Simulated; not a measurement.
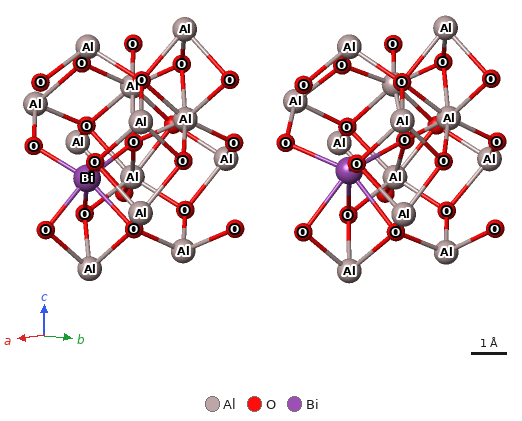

Two geometries of a defect cell of composition Al$_{47}$O$_{72}$Bi (cell charge +1), drawn at one scale. One is the start of a relaxation, the other its converged end. The picture is a ball-and-stick view of the atoms within 4.2 Å of the atom that moves most (axes of the cell of the calculation (origin shifted)), seen from a free direction.

These are results of DFT, PBEsol, PAW, plane waves, not measurements. Set-up: plane-wave cutoff 420 eV; k-point mesh 1 × 1 × 1; mesh shifted by (0.25, 0.25, 0.25); collinear spin; atoms relaxed in a fixed cell; force threshold 0.03 eV/Å; at most 80 steps.

### Which geometry has the lower energy?

The right one is the relaxed one. The atoms of the start lie slightly off their symmetric places, so part of the fall in energy undoes that. The energy falls by 7.460 eV per cell of the calculation in 5 geometry steps. Largest force component: 8.8 eV/Å at the start, 0.0068 eV/Å at the end. The largest moves, 0.36 Å, are those of O atoms. Largest moves by element: O 0.36 Å, Bi 0.23 Å, Al 0.17 Å. The cell stays as it was. Some distances before and after: Al–Bi 2.654 → 2.938 Å, Bi–O 1.960 → 2.238 Å, Bi–O 1.836 → 2.088 Å, Bi–O 1.858 → 2.087 Å. Among the angles between lasting bonds that change: Al–O–Al 130.1° → 145.7°, Al–O–Bi 132.9° → 118.4°, O–Bi–O 163.7° → 150.6°. Cost: 14 s on 1 × NVIDIA GB300 Max-Q with 8 threads of Arm Neoverse-V2, peak memory 2.3 GiB.

Limits of the set-up: the cell is charged, on a uniform background, and energies carry no finite-size correction.
